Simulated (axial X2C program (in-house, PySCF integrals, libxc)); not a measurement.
**Run report: TaSi, relativistic diatomic calculation**

- system: TaSi. The reference is closed-shell TaSi⁺; the roots are the vertical energy changes on adding an electron to it, which gives states of TaSi. The distance is the PBE0 minimum at charge 0.
- method: EOM-EA-CCSD, two-component X2C with atomic mean-field Coulomb and Gaunt terms, Ta dyall-acv3z, Si dyall-av3z (cores contracted) (axial X2C program (in-house, PySCF integrals, libxc))

## Input file
```
{"zs": [73, 14], "q": 0, "bas": ["dyall-acv3z", "dyall-av3z"], "r0": 2.62, "eom": "ea", "thr": -2.0, "nmax": 92, "grid": [1, 0.96, 1.045, 0.92, 1.09, 1.15]}
```

The line is the task of a batch: nuclear charges, charge, bases, a first guess of the distance and further settings. This report covers the levels named above. The log is that of the reference distance 2.429 Å.

Launched within a batch (the task file carries these settings):
```bash
python <driver script> task.json out
```

## Output
```
two-component X2C + atomic mean field  HF
basis functions 256  fitting functions 1299  grid points 5081
iter        total energy     max residual
   1     -15887.538439917     5.68e-01
   2     -15887.586821132     2.19e-02
   3     -15887.588233626     2.99e-02
   4     -15887.594542926     3.06e-03
   5     -15887.596138697     2.53e-03
   6     -15887.597125187     1.87e-03
   7     -15887.598585522     1.55e-03
   8     -15887.599562928     1.17e-03
   9     -15887.600183025     7.65e-04
  10     -15887.600394746     4.74e-04
  11     -15887.600464179     2.71e-04
  12     -15887.600478299     1.96e-04
  13     -15887.600486994     1.72e-04
  14     -15887.600502657     1.51e-04
  15     -15887.600531470     6.35e-05
  16     -15887.600538971     2.86e-05
  17     -15887.600539605     1.67e-05
  18     -15887.600539667     1.21e-05
  19     -15887.600539715     6.63e-06
  20     -15887.600539734     2.67e-06
  21     -15887.600539739     1.51e-06
  22     -15887.600539740     1.00e-06
converged
one-electron -22229.59028769  Coulomb 6468.50482024  exact exchange -335.78191033  xc functional 0.00000000  nuclear repulsion 222.65093024  atomic mean-field constant -13.38409220
correlated 16  virtual 338  natural virtual 88  E(MP2) -0.449992855  MP2 remainder -0.112083625
iter   CCSD correlation   residual
   1     -0.331931475   2.47e-01
   2     -0.346328472   1.49e-01
   3     -0.356843948   8.15e-02
   4     -0.358293631   4.37e-02
   5     -0.359815798   2.79e-02
   6     -0.360541018   1.52e-02
   7     -0.360684238   1.05e-02
   8     -0.360839480   7.44e-03
   9     -0.360853260   5.72e-03
  10     -0.360938398   4.08e-03
  11     -0.360882457   2.96e-03
  12     -0.360919937   2.03e-03
  13     -0.360910624   1.29e-03
  14     -0.360904585   7.99e-04
  15     -0.360904344   4.97e-04
  16     -0.360904711   3.17e-04
  17     -0.360903209   2.04e-04
  18     -0.360904503   1.45e-04
  19     -0.360901459   1.08e-04
  20     -0.360901892   8.28e-05
  21     -0.360900967   6.41e-05
  22     -0.360900324   4.82e-05
  23     -0.360900179   3.55e-05
  24     -0.360899964   2.62e-05
  25     -0.360899628   1.78e-05
  26     -0.360899622   1.22e-05
(T) -0.026280590269910996  T1 0.1078  D1 0.2189  max T2 0.096
EOM-EA-CCSD roots
2*Omega      energy/Eh   energy/eV  one-particle weight
    1      -0.24081101     -6.5528      0.900
    1      -0.20181818     -5.4918      0.906
    1      -0.17085290     -4.6491      0.874
    1      -0.12912237     -3.5136      0.028
    1      -0.12455695     -3.3894      0.211
    3      -0.23023072     -6.2649      0.884
    3      -0.18244940     -4.9647      0.864
    3      -0.12594925     -3.4273      0.012
    3      -0.12049363     -3.2788      0.003
    5      -0.20731597     -5.6414      0.834
    5      -0.11884126     -3.2338      0.002
    7      -0.11337076     -3.0850      0.000
```

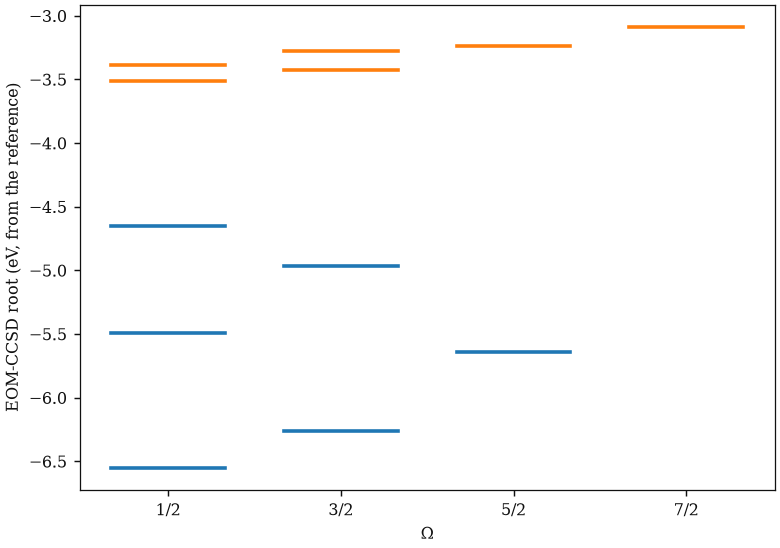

*EOM-CCSD roots by Ω at 2.43 Å; roots whose one-particle weight is under 0.8 have the second colour.*

The lowest has Ω = 1/2 and lies at −6.553 eV, with one-particle weight 0.90. 6 of the 12 roots are less well described at this level.

## Results in brief

- outcome: converged
- HF energy of the reference TaSi⁺: −15887.60054 hartree
- MP2 energy of the reference TaSi⁺: −15888.05053 hartree
- CCSD energy of the reference TaSi⁺ (with the MP2 share of the virtual spinors left out of the coupled-cluster step): −15888.07352 hartree
- CCSD(T) energy of the reference TaSi⁺: −15888.09980 hartree
- T1 diagnostic (spinor form; for a closed shell √2 times the usual value): 0.108
- hardware: 1 thread of Arm Neoverse N1, 98 GiB of memory available, shared host
- wall time: 55 s
- peak memory: 1 GiB
